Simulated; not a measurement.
# CuN₃: a phonon dispersion with imaginary modes

CuN₃, cubic, space group Im3̄m (No. 229), with a = 3.898 Å. The plot shows phonons computed with LDA by linear response on a 4 × 4 × 4 mesh of wavevectors (a plane-wave cutoff of 420 eV and 16 × 16 × 16 k-points), at the computed lattice constants.

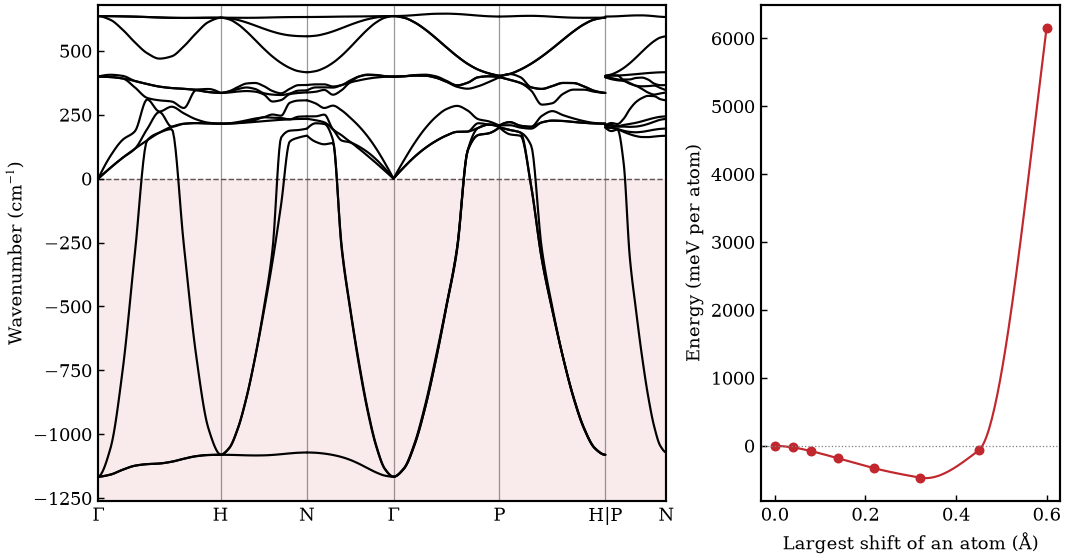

Imaginary frequencies are drawn below zero, as usual. Three branches dip below zero; the softest mode has 1167i cm⁻¹, at Γ. In the harmonic approximation the energy therefore falls when the atoms are displaced along that mode, so this structure of CuN₃ isn't a minimum of the energy with LDA. The right-hand panel shows the energy as the atoms are moved along this pattern in the fixed cell: it falls to −469.3 meV per atom at a shift of about 0.32 Å and then rises again, one side of a double well. Interpolated over the whole Brillouin zone, roughly 17 % of the modes are imaginary. Whether the structure survives at higher temperature isn't settled by this: that takes anharmonic calculations.

This is a hypothetical crystal: its structure was drawn up for calculations, not measured.

Run time: 12 min on 8 threads of Intel Xeon Platinum 8259CL at 2.50GHz (Skylake/Cascade Lake), shared host (DFPT phonons, LDA, CuN3, 4 atoms, k-mesh 16×16×16, cutoff 420 eV, q-mesh 4×4×4).
